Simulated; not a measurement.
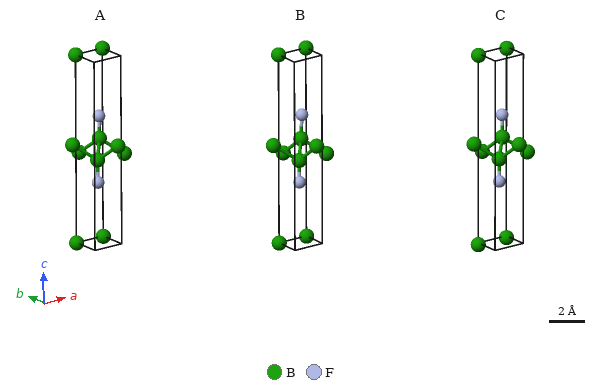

3 geometries from one relaxation of crystalline B3F2 (built on the A-type sesquioxide_164 type) (coarse preliminary run), in shuffled order. A ball-and-stick model of the cell of the calculation, reduced to other axes, seen slightly off an axis. Lengths and directions refer to the drawn axes.

The calculation used DFT PBE, scalar-relativistic, plane waves, PAW. Settings: plane-wave cutoff 420 eV; k-point mesh 12 × 12 × 2; occupations gaussian; smearing width 0.1 eV; no spin polarisation; cell and atoms relaxed; force threshold 0.015 eV/Å; at most 120 steps.

Question: Put them in the order of the run, from the start to the converged end.

Answer: B, C, A. They are steps 0, 3, 20, at +71.4 meV per atom, +9.0 meV per atom relative to the last. The energy falls by 71.4 meV per atom in 13 accepted moves (20 points after the start). The largest force component goes from 3.6 to 0.0036 eV/Å. The pressure goes from 1.21 to 0.02 GPa. The line search rejected the trial steps at points 7, 10, 11, 16 of the run. The SCF was repeated 3 times at an unchanged geometry on a basis and grid sized afresh for the cell, which shifted the energy by 3.0 meV per atom at most. The atom that moves furthest relative to the cell is an F atom (0.077 Å along [−1 3 −1]). By element the largest moves are F 0.077 Å, B 0.075 Å. Cell: a 2.499 → 2.414 Å (−3.4 %), b 2.499 → 2.608 Å (+4.4 %), c 11.079 → 11.068 Å (−0.1 %), β 88.8° → 88.9°, γ 61.1° → 64.2°. Volume +3.6 %. Some distances before and after: B–B 1.666 → 1.791 Å, B–F 1.424 → 1.325 Å, B–B 1.839 → 1.782 Å, B–F 1.276 → 1.325 Å. Among the angles between lasting bonds that change: B–B–F 130.5° → 122.9°, B–B–B 92.7° → 97.0°, B–B–F 119.7° → 123.6°. The space group stays P1 (No. 1). Cost: 6.7 min on 1 thread of Arm Neoverse V1, on a shared host, peak memory 0.45 GiB.
